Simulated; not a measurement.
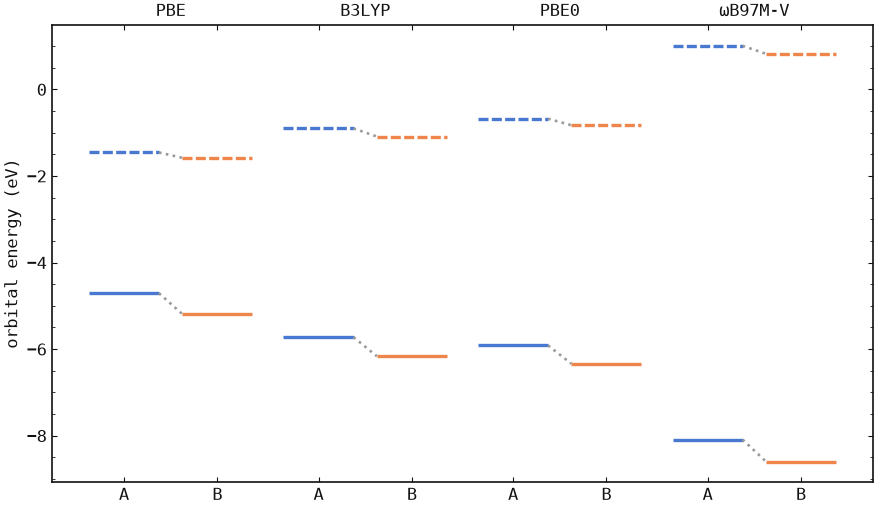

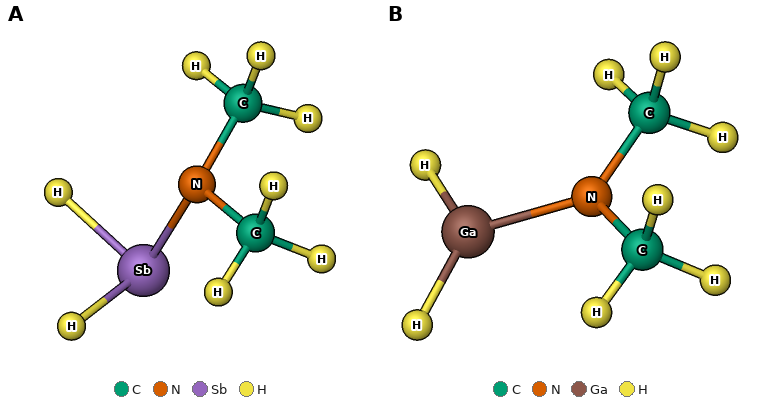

One change: A, C₂H₈NSb (SMILES C[N](C)[SbH2]), becomes B, C₂H₈GaN (SMILES C[N](C)[GaH2]). SbH₂ on N is replaced by GaH₂. HOMO (solid) and LUMO (dashed) computed in def2-TZVPP at PBE0-D4/def2-TZVP geometries, both minima by their frequencies, gas phase. Empty levels above zero depend strongly on the basis.

Question: What does the change do to HOMO and LUMO?

Answer: PBE: the HOMO falls by 0.48 eV, the LUMO falls by 0.12 eV, and the separation goes from 3.25 to 3.61 eV. B3LYP: the HOMO falls by 0.44 eV, the LUMO falls by 0.19 eV, and the separation goes from 4.82 to 5.08 eV. PBE0: the HOMO falls by 0.42 eV, the LUMO falls by 0.15 eV, and the separation goes from 5.24 to 5.51 eV. ωB97M-V: the HOMO falls by 0.51 eV, the LUMO falls by 0.18 eV, and the separation goes from 9.10 to 9.42 eV.

Question: Do the functionals agree on the effect?

Answer: They agree on the direction for both levels; the HOMO shift lies between −0.51 and −0.42 eV and the LUMO shift between −0.19 and −0.12 eV, while the separations themselves differ by up to 5.8 eV between functionals.

Note: core potentials past krypton; spin-orbit coupling is left out, and with Sb it can shift these values.
